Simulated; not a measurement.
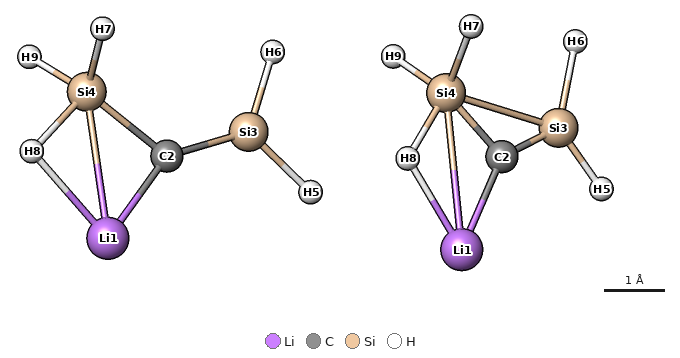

Two geometries of CH5LiSi2, drawn at one scale. One is the start of a relaxation, the other its converged end. The picture is a ball-and-stick view, seen at a tilt.

Theory: RKS PBE-D4/def2-SVP. Settings: force threshold 0.03 eV/Å; at most 250 steps.

Which geometry has the lower energy?

Answer. The left one is the relaxed one. The atom that moves furthest after the best rigid fit is H5 (0.96 Å). By element the largest moves are H 0.96 Å, Si 0.59 Å, Li 0.32 Å, C 0.10 Å. Near-neighbour distances that change, for instance: Si3–Si4 2.224 → 3.180 Å, C2–Si3 1.274 → 1.709 Å, C2–Si4 1.461 → 1.821 Å, Si3–H5 1.274 → 1.508 Å. Bonds break: Si3–Si4 (2.22 → 3.18 Å). Among the angles between lasting bonds that change: C2–Li1–H8 60.7° → 84.6°, Li1–H8–Si4 112.5° → 89.0°, Li1–C2–Si4 107.0° → 84.2°. The energy falls by 309.1 kcal/mol in 10 geometry steps. The largest force component goes from 32 to 0.027 eV/Å. Cost: 16 s on 2 threads of Intel Xeon @ 2.60GHz, with other jobs on the host.
